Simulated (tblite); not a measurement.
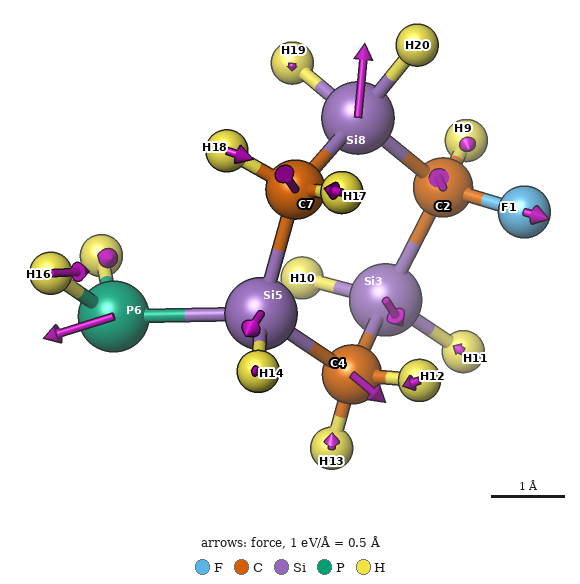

Starting geometry of C3H12FPSi3 with the computed forces as purple arrows. A ball-and-stick model, seen at a tilt.

Theory: GFN2-xTB geometry optimisation, gas phase in tblite. 

Q: Is this structure relaxed? If not, where do the atoms go?

A: It isn't relaxed: the largest force vector, on the P atom, is 2.17 eV/Å. The final displacements have little in common with the starting forces (cosine between the two patterns 0.27). The atom that moves furthest after the best rigid fit is an H atom (0.63 Å). By element the largest moves are H 0.63 Å, P 0.23 Å, Si 0.20 Å, F 0.19 Å, C 0.15 Å. Some distances before and after: H–P 1.467 → 1.384 Å, P–Si 2.186 → 2.253 Å, C–Si 1.838 → 1.900 Å, C–Si 1.851 → 1.913 Å. Among the angles between lasting bonds that change: Si–P–H 113.3° → 95.6°, H–P–H 104.9° → 92.2°, Si–P–H 106.8° → 94.3°. Among other motions, torsion angles change about C–Si by about 20°, C–Si by about 20°. After 93 geometry steps the energy has fallen by 20.5 kcal/mol.

Time and hardware: the GFN2-xTB geometry optimisation behind this (20 atoms in its input) took 1.8 s (wall time) on one thread of Arm Neoverse N1, with a peak memory of 0.18 GiB. The host was shared with other jobs.
